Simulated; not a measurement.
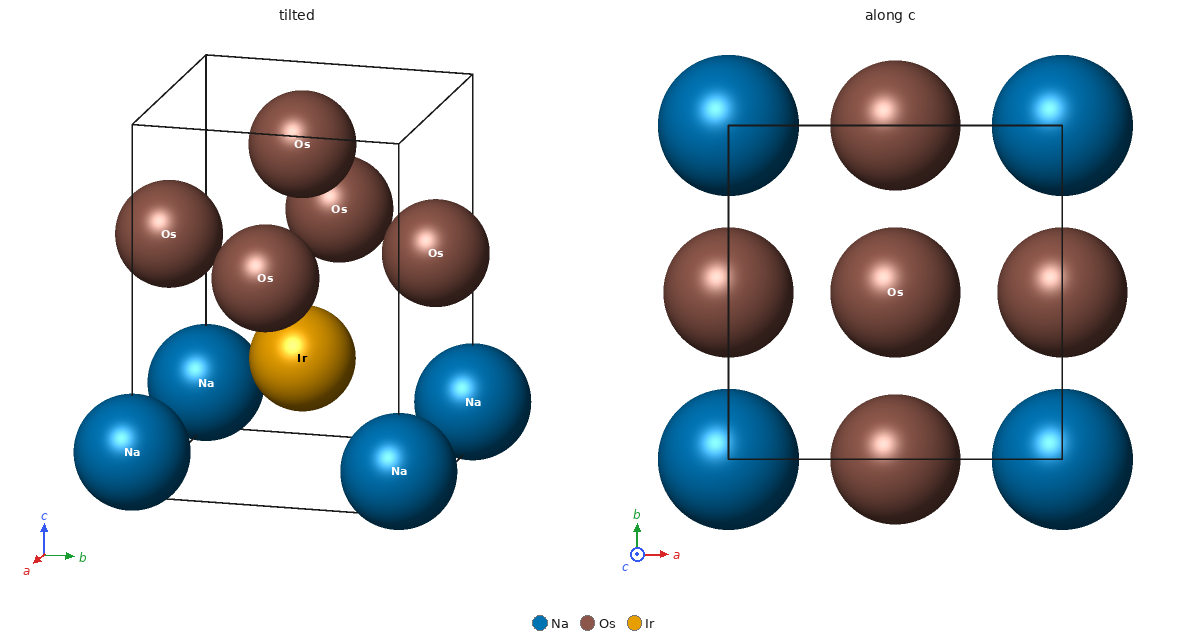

Crystal structure, spheres-only style, seen slightly off an axis and along the c axis. The edges of the conventional unit cell are marked. Cell: a = 4.01 Å, b = 4.01 Å, c = 5.58 Å, α = 90.00°, β = 90.00°, γ = 90.00°.

The model was built from a structure type filled with these elements by a generator (whether the compound takes this form wasn't checked). Earlier steps of the study, as a rule a relaxation of our own, may have changed the cell and positions, so they can lie some per cent off the listed ones. The program was used for an electronic-structure calculation on it.

Q: Caption:

A: Its composition is NaIrOs$_{3}$. It is primitive tetragonal, space group P4mm (No. 99). Counting shared atoms by their share gives 1 Na, 1 Ir, 3 Os, or 5 atoms.

Results below were computed with DFT PBE, scalar-relativistic, plane waves, PAW; the settings were plane waves up to 420 eV, a 10×10×8 grid in reciprocal space, Gaussian smearing of 0.1 eV, no spin polarisation.

Q: Predict the gap.

A: A metal: bands cross the Fermi level.

Q: How charged are the atoms, by the Bader scheme?

A: Na +0.80 e; Ir -0.61 e; Os -0.16 to -0.02 e.

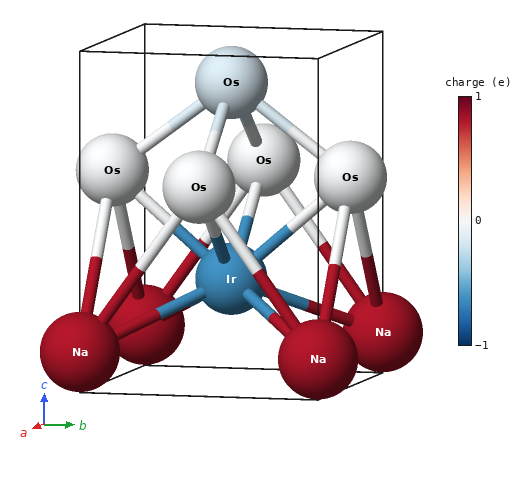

The atoms coloured by those charges. The run's cell of 5 atoms is drawn.

Q: Is the structure in equilibrium?

A: Yes. All forces vanish to within 0.01 eV/Å. The pressure is 0.0 GPa, close to zero.

Timing: the PBE single point behind this (5 atoms in its input) took 2.4 min of wall time on one thread of AMD EPYC 7B13 (Zen 3), with a peak memory of 0.78 GiB. The command was `dft run input.yaml --threads 1 --pin off --max-ram 2560MiB --backend cpu --events-out ev --progress --plain --runs-dir out`. The host was shared, and the program was a development build.
